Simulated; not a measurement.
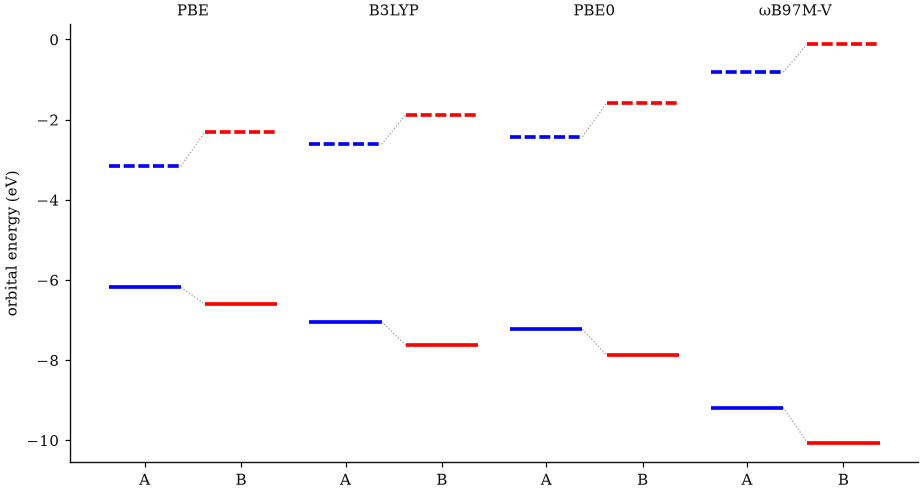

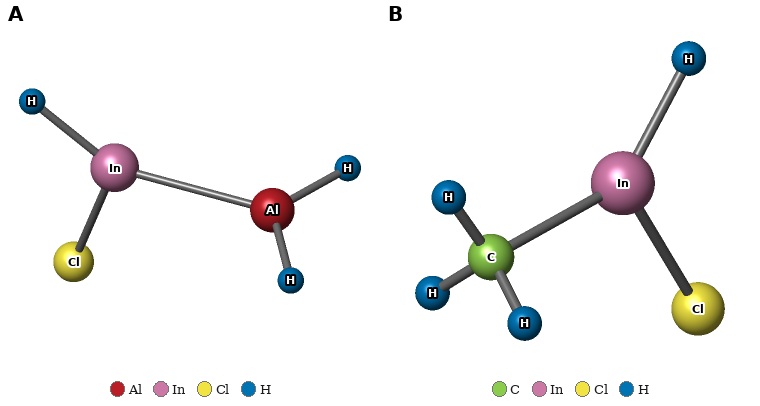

One change: A, InAlH₃Cl (SMILES [AlH2][InH][Cl]), becomes B, CH₄ClIn (SMILES [CH3][InH][Cl]). AlH₂ on In is replaced by CH₃. HOMO (solid) and LUMO (dashed) computed in def2-TZVPP at PBE0-D4/def2-TZVP geometries, both minima by their frequencies, gas phase.

Question: What does the change do to HOMO and LUMO?

Answer: PBE: the HOMO falls by 0.41 eV, the LUMO rises by 0.86 eV, and the separation goes from 3.02 to 4.30 eV. B3LYP: the HOMO falls by 0.59 eV, the LUMO rises by 0.73 eV, and the separation goes from 4.43 to 5.75 eV. PBE0: the HOMO falls by 0.63 eV, the LUMO rises by 0.84 eV, and the separation goes from 4.81 to 6.28 eV. ωB97M-V: the HOMO falls by 0.87 eV, the LUMO rises by 0.70 eV, and the separation goes from 8.37 to 9.94 eV.

Question: Do the functionals agree on the effect?

Answer: They agree on the direction for both levels; the HOMO shift lies between −0.87 and −0.41 eV and the LUMO shift between 0.70 and 0.86 eV, while the separations themselves differ by up to 5.6 eV between functionals.

Note: core potentials past krypton; spin-orbit coupling is left out, and with In it can shift these values.
